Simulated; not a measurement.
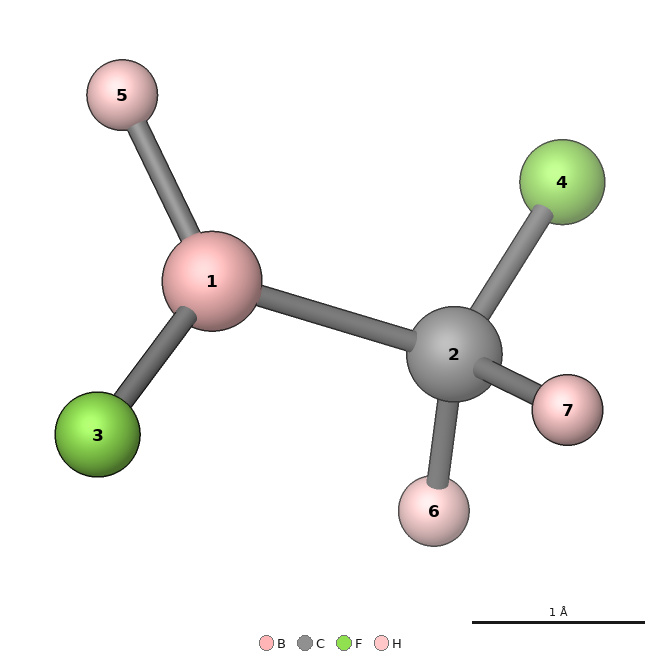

Orthographic view. Distant atoms are faded towards the background colour. The computed structure is the end point of a PBE-D4/def2-SVP optimisation. No frequency run is at hand to confirm it as a minimum.

Give the geometry as a Z-matrix, atoms in numerical order, with these reference atoms: 2 to 1; 3 to 1, 2; 4 to 2, 1, 3; 5 to 1, 3, 2; 6 to 2, 4, 1; 7 to 2, 6, 4.

```
B  
C    1   1.575
F    1   1.334   2   117.6
F    2   1.388   1   113.4   3  -178.6
H    1   1.219   3   118.0   2   179.7
H    2   1.120   4   109.7   1   122.2
H    2   1.119   6   105.0   4  -117.9
```

Time and hardware: the run behind this (7 atoms in its input) took 45 s on 2 threads of Arm Neoverse V1. The host was shared, and the program was a development build.
